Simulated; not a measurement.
# Geometry relaxation, with input and output: GaN2 (part 1 of 2)

- system: GaN2 (slab, 3 atoms in the cell)
- method: DFT PBE+D3(BJ), scalar-relativistic, plane waves, PAW, PAW set soft_1, spin-polarised

The input holds or restrains some coordinates. Forces given for the steps count only the free coordinates. Figures and captions count atoms from 1; the log counts them from 0 in places.

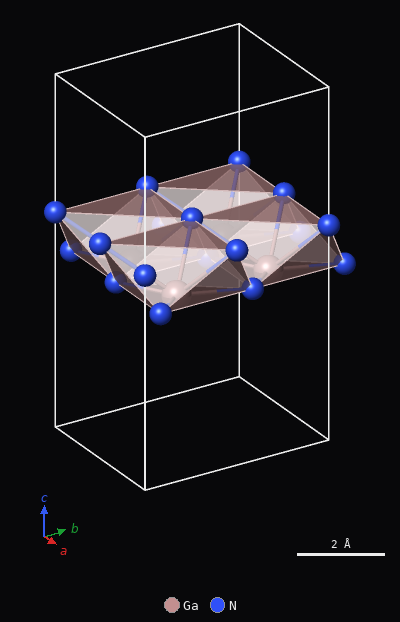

Figure 1. The input geometry (polyhedral view of the 2 × 2 repeat of the cell, with the vacuum cut short, seen slightly off an axis; polyhedra are completed across the faces of the cell). An atom can appear more than once, as a periodic image.

## Input file
```yaml
crystal:
  lattice:
    - [3.2065728708, 0.0, 0.0]
    - [-1.6032864354, 2.7769735652, 0.0]
    - [0.0, 0.0, 15.5]
  atoms:
    - { symbol: Ga, position: [0.3333333333, 0.6666666667, 0.2580645161] }
    - { symbol: "N", position: [0.6666666667, 0.3333333333, 0.2580645161] }
    - { symbol: "N", position: [1.0, 1.0, 0.3458064516], spin: 3.0 }
basis:
  ecutwfc: 420
kpoints:
  mp_grid: { grid: [9, 9, 1] }
hamiltonian:
  xc: pbe
  pseudopotentials: { kind: paw, paw: { folder: soft_1 } }
  dispersion: d3bj
scf:
  occupations: { method: gaussian, width: 0.05 }
output:
  forces: true
  eigenvalues: true
  populations: true
magnetization:
  spin_polarized: true
relax:
  adjacent_minimum: "off"
  f_tol: 0.025
  max_steps: 16
  constraints: [{ sites: [0, 1] }, { sites: [2], fix: xy }]
efield:
  axis: 3
  dipole_correction: true
  ramp_width: 0.04
```

Launch command:
```bash
dft run input.yaml --threads 1 --pin off --max-ram 3072MiB --backend cpu --events-out ev --progress --plain --runs-dir out
```

## Log
```
Engine: dft, x86_64-unknown-linux-gnu
Pseudopotentials: kind: paw
Pseudopotential: Ga, paw, valence charge 13, recommended cutoff 420 eV (normal), [file]
Pseudopotential: N, paw, valence charge 5, recommended cutoff 420 eV (normal), [file]
Functional definition: PBE
  parameter kappa = 0.804
  parameter beta = 0.06672455060314922
  exchange = pbe_x(kappa = kappa, mu = beta*pi^2/3)
  correlation = pbe_c(beta = beta)
Crystal: 3 atoms, lattice volume = 138.021 Å³
Basis set: ecut = 420 eV, 2763 PW (Γ), exchange–correlation on 48×48×216 points (8 copies of the dense FFT grid, shifted against one another)
Bands: 17, of which v1, the nominal top of the filled ones, is band 12 counted from 1 (11 counted from 0)
Symmetry: 6 space group operations
k-points: 12 of 81 (time reversal used)
Non-local potential: Ga, projectors of the file, l = 0: 2, l = 1: 2, l = 2: 3, l = 3: 1
Non-local potential: N, projectors of the file, l = 0: 2, l = 1: 2, l = 2: 1
PAW form: soft (Blöchl's): semilocal exchange-correlation on the pseudo side does not see the compensation charge
PAW one-centre angular grid: Ga, 590 points (default); XC on 64 Gauss nodes
PAW one-centre angular grid: N, 110 points (default); XC on 64 Gauss nodes
Initial density: superposition of atomic densities (neutral atoms: chi_scale 0, normalization atom)
Starting moments: Σ|m| = 3 μB on 1 of 3 sites
Initial wavefunctions: pseudopotential atomic-orbital guess
Functional: x = pbe(κ = 0.804, μ = 0.2195149727645171), c = pbe(β = 0.06672455060314922)
SCF iter   1: F=—  HF=-4547.652503 eV  |F-HF|=—  |Δ(HF+E_count)|=         —  Δρ=4.61e-2 (↑4.61e-2 ↓3.09e-2)  dr2=9.94e0  dr2_m=1.44e-1  M=3.000 μB ∫|m|=3.002 μB  β_m=0.30  ethr=3.10e-3  p=0.000 e·Å  D=5.96e-6 V/Å  ΔV_dip=-0.00 eV  dr2_dipole=4.30e-4  V_vac-E_F(+/−)=8.09/8.09 eV  ⟨swp⟩=7.0  Hψ=2371  notcnv=0
efield: sawtooth ramp at fractional position 0.7819 (placed from the atoms, in the widest stretch of the axis that holds none; the zero of the levels goes with the place), width 0.0400; the density the first Hamiltonian is built on has a dipole p = 0.000 e·Å; the dipole correction subtracts the counter field D = 5.96e-6 V/Å, which shifts the + side's vacuum level by -0.00 eV against the − side's; the planar-averaged density in the ramp window peaks in size at 7.4e-6 e/Å³
preconditioner: auto → none  [insulator: Δε(μ)=1.372 eV  Ē_g=15.646 eV  σ=0.050 eV  W_gap=1.00  n_scr=8 (ndim 8)  ℏωp=15.2 eV  f_vac=0.674  D(μ)=0.00/eV (n_scr^D=0)  ε∞_Penn≈1.9]
SCF iter   2: F=—  HF=-4545.482903 eV  |F-HF|=—  |Δ(HF+E_count)|=    2.17e0  Δρ=3.21e-2 (↑1.25e-2 ↓3.21e-2)  dr2=2.34e0  dr2_m=3.49e-1  M=2.634 μB ∫|m|=2.647 μB  β_m=0.30  ethr=3.10e-3  p=0.008 e·Å  D=1.01e-2 V/Å  ΔV_dip=-0.16 eV  dr2_dipole=2.77e-1  V_vac-E_F(+/−)=5.56/5.72 eV  ⟨swp⟩=3.0  Hψ=1092  notcnv=0  defer=34  κ⁻¹=1.0e0(r=1)
SCF iter   3: F=—  HF=-4545.434929 eV  |F-HF|=—  |Δ(HF+E_count)|=   4.80e-2  Δρ=1.44e-2 (↑1.44e-2 ↓8.80e-3)  dr2=6.91e-1  dr2_m=7.82e-2  M=2.999 μB ∫|m|=3.002 μB  β_m=0.30  ethr=3.10e-3  p=-0.135 e·Å  D=-1.77e-1 V/Å  ΔV_dip=2.74 eV  dr2_dipole=7.66e-2  V_vac-E_F(+/−)=6.90/4.16 eV  ⟨swp⟩=3.5  Hψ=952  notcnv=0  defer=28  κ⁻¹=1.0e-1(r=2)
SCF iter   4: F=—  HF=-4545.363836 eV  |F-HF|=—  |Δ(HF+E_count)|=   7.11e-2  Δρ=1.04e-2 (↑9.47e-3 ↓1.04e-2)  dr2=7.67e-2  dr2_m=8.36e-2  M=2.952 μB ∫|m|=2.960 μB  β_m=0.30  ethr=3.00e-3  p=-0.082 e·Å  D=-1.08e-1 V/Å  ΔV_dip=1.67 eV  dr2_dipole=3.46e-5  V_vac-E_F(+/−)=6.24/4.57 eV  ⟨swp⟩=2.3  Hψ=606  notcnv=0  defer=29  κ⁻¹=1.9e-3(r=3)
SCF iter   5: F=—  HF=-4545.401800 eV  |F-HF|=—  |Δ(HF+E_count)|=   3.80e-2  Δρ=8.25e-3 (↑6.27e-3 ↓8.25e-3)  dr2=2.08e-2  dr2_m=6.10e-2  M=2.950 μB ∫|m|=2.959 μB  β_m=0.30  ethr=3.33e-4  p=-0.080 e·Å  D=-1.05e-1 V/Å  ΔV_dip=1.63 eV  dr2_dipole=2.15e-3  V_vac-E_F(+/−)=5.95/4.33 eV  ⟨swp⟩=3.3  Hψ=837  notcnv=0  defer=31  κ⁻¹=2.0e-4(r=4)
SCF iter   6: F=—  HF=-4545.421680 eV  |F-HF|=—  |Δ(HF+E_count)|=   1.99e-2  Δρ=5.28e-3 (↑5.28e-3 ↓4.75e-3)  dr2=1.47e-3  dr2_m=3.14e-2  M=2.953 μB ∫|m|=2.963 μB  β_m=1.00  ethr=9.04e-5  p=-0.096 e·Å  D=-1.26e-1 V/Å  ΔV_dip=1.96 eV  dr2_dipole=1.02e-4  V_vac-E_F(+/−)=6.14/4.17 eV  ⟨swp⟩=2.5  Hψ=585  notcnv=0  defer=31  κ⁻¹=1.8e-5(r=5)
SCF iter   7: F=—  HF=-4545.445334 eV  |F-HF|=—  |Δ(HF+E_count)|=   2.37e-2  Δρ=2.26e-3 (↑1.09e-3 ↓2.26e-3)  dr2=7.26e-3  dr2_m=3.35e-3  M=2.953 μB ∫|m|=2.967 μB  β_m=0.30  ethr=6.40e-6  p=-0.096 e·Å  D=-1.25e-1 V/Å  ΔV_dip=1.94 eV  dr2_dipole=1.05e-3  V_vac-E_F(+/−)=6.18/4.24 eV  ⟨swp⟩=3.0  Hψ=811  notcnv=0  defer=31  κ⁻¹=1.5e-6(r=6)
SCF iter   8: F=—  HF=-4545.447844 eV  |F-HF|=—  |Δ(HF+E_count)|=   2.51e-3  Δρ=2.13e-3 (↑7.29e-4 ↓2.13e-3)  dr2=1.11e-2  dr2_m=2.30e-3  M=2.952 μB ∫|m|=2.967 μB  β_m=1.20  ethr=6.40e-6  p=-0.095 e·Å  D=-1.25e-1 V/Å  ΔV_dip=1.93 eV  dr2_dipole=1.63e-3  V_vac-E_F(+/−)=6.18/4.25 eV  ⟨swp⟩=1.3  Hψ=462  notcnv=0  defer=31
Mixer restart at iter 8: flushing history
spin-set hold released at iteration 8 (site moments contracting): the magnetisation degrees of freedom join the quasi-Newton model from the next iteration; the mixer history was flushed
SCF iter   9: F=—  HF=-4545.447576 eV  |F-HF|=—  |Δ(HF+E_count)|=   2.68e-4  Δρ=1.04e-3 (↑6.65e-4 ↓1.04e-3)  dr2=5.46e-3  dr2_m=2.59e-4  M=2.964 μB ∫|m|=2.979 μB  β_m=1.20  ethr=6.40e-6  p=-0.110 e·Å  D=-1.44e-1 V/Å  ΔV_dip=2.23 eV  dr2_dipole=7.58e-4  V_vac-E_F(+/−)=6.35/4.12 eV  ⟨swp⟩=2.8  Hψ=843  notcnv=0  defer=31  κ⁻¹=1.0e0(r=1)
density mixer auto → broyden: no gap read (density of states about μ 0.75 of a free-electron gas's, 8 screened modes)
SCF iter  10: F=—  HF=-4545.447285 eV  |F-HF|=—  |Δ(HF+E_count)|=   2.90e-4  Δρ=2.94e-4 (↑2.77e-4 ↓2.94e-4)  dr2=2.33e-4  dr2_m=1.40e-5  M=2.961 μB ∫|m|=2.976 μB  β_m=1.20  ethr=6.40e-6  p=-0.104 e·Å  D=-1.36e-1 V/Å  ΔV_dip=2.11 eV  dr2_dipole=1.11e-5  V_vac-E_F(+/−)=6.30/4.19 eV  ⟨swp⟩=2.5  Hψ=651  notcnv=0  defer=31  κ⁻¹=4.9e-3(r=2)
SCF iter  11: F=—  HF=-4545.447871 eV  |F-HF|=—  |Δ(HF+E_count)|=   5.86e-4  Δρ=1.45e-4 (↑1.41e-4 ↓1.45e-4)  dr2=5.37e-5  dr2_m=4.67e-7  M=2.962 μB ∫|m|=2.978 μB  β_m=1.20  ethr=1.01e-6  p=-0.105 e·Å  D=-1.38e-1 V/Å  ΔV_dip=2.13 eV  dr2_dipole=2.53e-7  V_vac-E_F(+/−)=6.31/4.18 eV  ⟨swp⟩=2.1  Hψ=623  notcnv=0  defer=31  κ⁻¹=7.4e-4(r=3)
SCF iter  12: F=—  HF=-4545.448241 eV  |F-HF|=—  |Δ(HF+E_count)|=   3.70e-4  Δρ=4.26e-5 (↑3.86e-5 ↓4.26e-5)  dr2=3.39e-6  dr2_m=4.90e-8  M=2.963 μB ∫|m|=2.979 μB  β_m=1.20  ethr=6.79e-8  p=-0.105 e·Å  D=-1.38e-1 V/Å  ΔV_dip=2.14 eV  dr2_dipole=1.70e-8  V_vac-E_F(+/−)=6.32/4.18 eV  ⟨swp⟩=8.5  Hψ=2722  notcnv=0  κ⁻¹=6.0e-5(r=4)
SCF iter  13: F=-4545.448284 eV  HF=-4545.448276 eV  |F-HF|=7.35e-6  |Δ(HF+E_count)|=   3.53e-5  Δρ=2.06e-5 (↑2.06e-5 ↓1.92e-5)  dr2=7.14e-7  dr2_m=3.83e-8  M=2.963 μB ∫|m|=2.979 μB  ethr=1.47e-8  p=-0.105 e·Å  D=-1.38e-1 V/Å  ΔV_dip=2.14 eV  dr2_dipole=6.02e-10  V_vac-E_F(+/−)=6.32/4.18 eV  ⟨swp⟩=6.9  Hψ=1809  notcnv=0
SCF 1 converged in 13 iterations: F = -4545.448284 eV  dr2 = 7.14e-7
  greatest PAW one-centre occupation: 0.997 electrons in one spin orbital (limit 2), on the Ga atom at site 0 (counted from 0), in its partial waves of l = 2
relax step   1: F+E_penalty+E_count = -4545.44828362 eV  Δ(F+E_penalty+E_count) = +0.000e0 eV  max|allowed force component| = 2.428e0 eV/Å  Δτ_max = 0.0000 Å  (13 SCF iters, dr2 threshold 1.56e-5 eV, accepted)
Initial density: handed on by an earlier stage of this run
Starting moments: Σ|m| = 3 μB on 1 of 3 sites; this step starts from the density that it was given
Initial wavefunctions: those handed on with the density
iter 1 solved again at ethr=2.01e-4 eV; its pass at ethr=3.10e-3 eV (dr2=4.62e-2 eV) is discarded
SCF iter   1: F=—  HF=-4545.790354 eV  |F-HF|=—  |Δ(HF+E_count)|=         —  Δρ=7.23e-3 (↑3.59e-3 ↓7.23e-3)  dr2=4.45e-2  dr2_m=3.30e-2  M=3.000 μB ∫|m|=3.027 μB  β_m=1.20  ethr=2.01e-4  p=-0.105 e·Å  D=-1.38e-1 V/Å  ΔV_dip=2.14 eV  dr2_dipole=9.34e-4  V_vac-E_F(+/−)=6.40/4.26 eV  ⟨swp⟩=1.4  Hψ=2063  notcnv=0  defer=23
efield: sawtooth ramp at fractional position 0.7819 (handed on by an earlier solve), width 0.0400; the density the first Hamiltonian is built on has a dipole p = -0.105 e·Å; the dipole correction subtracts the counter field D = -1.38e-1 V/Å, which shifts the + side's vacuum level by +2.14 eV against the − side's; the planar-averaged density in the ramp window peaks in size at 5.2e-6 e/Å³
preconditioner: auto → none  [insulator: Δε(μ)=0.309 eV  Ē_g=14.913 eV  σ=0.050 eV  W_gap=1.00  n_scr=8 (ndim 8)  ℏωp=15.2 eV  f_vac=0.687  D(μ)=0.00/eV (n_scr^D=0)  ε∞_Penn≈2.0]
SCF iter   2: F=—  HF=-4545.826631 eV  |F-HF|=—  |Δ(HF+E_count)|=   3.63e-2  Δρ=2.23e-3 (↑1.55e-3 ↓2.23e-3)  dr2=1.83e-2  dr2_m=8.70e-4  M=3.000 μB ∫|m|=3.025 μB  β_m=1.20  ethr=1.93e-4  p=-0.094 e·Å  D=-1.23e-1 V/Å  ΔV_dip=1.91 eV  dr2_dipole=2.00e-3  V_vac-E_F(+/−)=6.32/4.41 eV  ⟨swp⟩=2.6  Hψ=746  notcnv=0  defer=23  κ⁻¹=1.0e0(r=1)
density mixer auto → broyden: gapped, with few screened modes (density of states about μ 0.58 of a free-electron gas's, 8 screened modes)
SCF iter   3: F=—  HF=-4545.824956 eV  |F-HF|=—  |Δ(HF+E_count)|=   1.67e-3  Δρ=1.11e-3 (↑9.81e-4 ↓1.11e-3)  dr2=5.16e-3  dr2_m=1.08e-4  M=3.000 μB ∫|m|=3.025 μB  β_m=1.20  ethr=7.98e-5  p=-0.107 e·Å  D=-1.41e-1 V/Å  ΔV_dip=2.18 eV  dr2_dipole=8.83e-5  V_vac-E_F(+/−)=6.48/4.29 eV  ⟨swp⟩=2.2  Hψ=641  notcnv=0  defer=23  κ⁻¹=8.8e-2(r=2)
SCF iter   4: F=—  HF=-4545.824799 eV  |F-HF|=—  |Δ(HF+E_count)|=   1.57e-4  Δρ=5.46e-4 (↑5.46e-4 ↓5.08e-4)  dr2=8.03e-4  dr2_m=1.84e-5  M=3.000 μB ∫|m|=3.025 μB  β_m=1.20  ethr=2.24e-5  p=-0.106 e·Å  D=-1.38e-1 V/Å  ΔV_dip=2.15 eV  dr2_dipole=6.53e-6  V_vac-E_F(+/−)=6.48/4.34 eV  ⟨swp⟩=1.8  Hψ=477  notcnv=0  defer=27  κ⁻¹=1.9e-2(r=3)
SCF iter   5: F=—  HF=-4545.825322 eV  |F-HF|=—  |Δ(HF+E_count)|=   5.22e-4  Δρ=2.79e-4 (↑2.51e-4 ↓2.79e-4)  dr2=1.79e-4  dr2_m=2.14e-6  M=3.000 μB ∫|m|=3.025 μB  β_m=1.20  ethr=3.49e-6  p=-0.106 e·Å  D=-1.39e-1 V/Å  ΔV_dip=2.16 eV  dr2_dipole=6.13e-6  V_vac-E_F(+/−)=6.48/4.32 eV  ⟨swp⟩=2.1  Hψ=551  notcnv=0  defer=29  κ⁻¹=1.1e-3(r=4)
SCF iter   6: F=—  HF=-4545.825553 eV  |F-HF|=—  |Δ(HF+E_count)|=   2.32e-4  Δρ=1.39e-4 (↑1.39e-4 ↓1.22e-4)  dr2=3.79e-5  dr2_m=1.45e-6  M=3.000 μB ∫|m|=3.024 μB  β_m=1.20  ethr=7.77e-7  p=-0.105 e·Å  D=-1.37e-1 V/Å  ΔV_dip=2.13 eV  dr2_dipole=6.51e-7  V_vac-E_F(+/−)=6.45/4.33 eV  ⟨swp⟩=2.3  Hψ=561  notcnv=0  defer=31  κ⁻¹=4.1e-4(r=5)
SCF iter   7: F=-4545.825615 eV  HF=-4545.825613 eV  |F-HF|=2.27e-6  |Δ(HF+E_count)|=   5.97e-5  Δρ=4.03e-5 (↑3.74e-5 ↓4.03e-5)  dr2=2.99e-6  dr2_m=5.91e-8  M=3.000 μB ∫|m|=3.024 μB  ethr=1.65e-7  p=-0.105 e·Å  D=-1.37e-1 V/Å  ΔV_dip=2.13 eV  dr2_dipole=1.97e-8  V_vac-E_F(+/−)=6.45/4.32 eV  ⟨swp⟩=9.0  Hψ=2119  notcnv=0
SCF 2 converged in 7 iterations: F = -4545.825615 eV  dr2 = 2.99e-6
[... from here on the iterations of each SCF are left out, up to the last one ...]
relax step   2: F+E_penalty+E_count = -4545.82561533 eV  Δ(F+E_penalty+E_count) = -3.773e-1 eV  max|allowed force component| = 1.538e0 eV/Å  Δτ_max = 0.1950 Å  (7 SCF iters, dr2 threshold 1.00e-4 eV, accepted)
efield: sawtooth ramp at fractional position 0.7819 (handed on by an earlier solve), width 0.0400; the density the first Hamiltonian is built on has a dipole p = -0.105 e·Å; the dipole correction subtracts the counter field D = -1.37e-1 V/Å, which shifts the + side's vacuum level by +2.13 eV against the − side's; the planar-averaged density in the ramp window peaks in size at 5.1e-6 e/Å³
preconditioner: auto → none  [insulator: Δε(μ)=0.732 eV  Ē_g=14.802 eV  σ=0.050 eV  W_gap=1.00  n_scr=8 (ndim 8)  ℏωp=15.2 eV  f_vac=0.675  D(μ)=0.00/eV (n_scr^D=0)  ε∞_Penn≈2.0]
density mixer auto → broyden: gapped, with few screened modes (density of states about μ 0.41 of a free-electron gas's, 8 screened modes)
SCF 3 converged in 7 iterations: F = -4546.065370 eV  dr2 = 2.35e-6
relax step   3: F+E_penalty+E_count = -4546.06536993 eV  Δ(F+E_penalty+E_count) = -2.398e-1 eV  max|allowed force component| = 8.851e-1 eV/Å  Δτ_max = 0.1976 Å  (7 SCF iters, dr2 threshold 1.00e-4 eV, accepted)
efield: sawtooth ramp at fractional position 0.7819 (handed on by an earlier solve), width 0.0400; the density the first Hamiltonian is built on has a dipole p = -0.101 e·Å; the dipole correction subtracts the counter field D = -1.33e-1 V/Å, which shifts the + side's vacuum level by +2.06 eV against the − side's; the planar-averaged density in the ramp window peaks in size at 7.1e-6 e/Å³
preconditioner: auto → none  [insulator: Δε(μ)=1.117 eV  Ē_g=14.708 eV  σ=0.050 eV  W_gap=1.00  n_scr=8 (ndim 8)  ℏωp=15.2 eV  f_vac=0.664  D(μ)=0.00/eV (n_scr^D=0)  ε∞_Penn≈2.1]
density mixer auto → broyden: gapped, with few screened modes (density of states about μ 0.28 of a free-electron gas's, 8 screened modes)
SCF 4 converged in 7 iterations: F = -4546.195722 eV  dr2 = 1.88e-6
relax step   4: F+E_penalty+E_count = -4546.19572156 eV  Δ(F+E_penalty+E_count) = -1.304e-1 eV  max|allowed force component| = 4.879e-1 eV/Å  Δτ_max = 0.1950 Å  (7 SCF iters, dr2 threshold 1.00e-4 eV, accepted)
efield: sawtooth ramp at fractional position 0.7819 (handed on by an earlier solve), width 0.0400; the density the first Hamiltonian is built on has a dipole p = -0.096 e·Å; the dipole correction subtracts the counter field D = -1.26e-1 V/Å, which shifts the + side's vacuum level by +1.95 eV against the − side's; the planar-averaged density in the ramp window peaks in size at 4.6e-6 e/Å³
preconditioner: auto → none  [insulator: Δε(μ)=1.433 eV  Ē_g=14.631 eV  σ=0.050 eV  W_gap=1.00  n_scr=8 (ndim 8)  ℏωp=15.2 eV  f_vac=0.651  D(μ)=0.00/eV (n_scr^D=0)  ε∞_Penn≈2.1]
density mixer auto → broyden: gapped, with few screened modes (density of states about μ 0.20 of a free-electron gas's, 8 screened modes)
SCF 5 converged in 6 iterations: F = -4546.260506 eV  dr2 = 1.24e-5
relax step   5: F+E_penalty+E_count = -4546.26050579 eV  Δ(F+E_penalty+E_count) = -6.478e-2 eV  max|allowed force component| = 1.901e-1 eV/Å  Δτ_max = 0.1950 Å  (6 SCF iters, dr2 threshold 7.24e-5 eV, accepted)
efield: sawtooth ramp at fractional position 0.7819 (handed on by an earlier solve), width 0.0400; the density the first Hamiltonian is built on has a dipole p = -0.089 e·Å; the dipole correction subtracts the counter field D = -1.17e-1 V/Å, which shifts the + side's vacuum level by +1.81 eV against the − side's; the planar-averaged density in the ramp window peaks in size at 6.8e-6 e/Å³
preconditioner: auto → none  [insulator: Δε(μ)=1.509 eV  Ē_g=14.576 eV  σ=0.050 eV  W_gap=1.00  n_scr=8 (ndim 8)  ℏωp=15.2 eV  f_vac=0.641  D(μ)=0.00/eV (n_scr^D=0)  ε∞_Penn≈2.1]
density mixer auto → broyden: gapped, with few screened modes (density of states about μ 0.18 of a free-electron gas's, 8 screened modes)
SCF 6 converged in 7 iterations: F = -4546.277953 eV  dr2 = 8.20e-7
relax step   6: F+E_penalty+E_count = -4546.27795312 eV  Δ(F+E_penalty+E_count) = -1.745e-2 eV  max|allowed force component| = 4.519e-2 eV/Å  Δτ_max = 0.1555 Å  (7 SCF iters, dr2 threshold 5.49e-6 eV, accepted)
```

Cost: the PBE+D3(BJ) relaxation behind this (3 atoms in its input) took 25 s (wall time) on one thread of Intel Xeon 6975P-C (Granite Rapids), with a peak memory of 0.4 GiB. The host was shared, and the program was a development build.
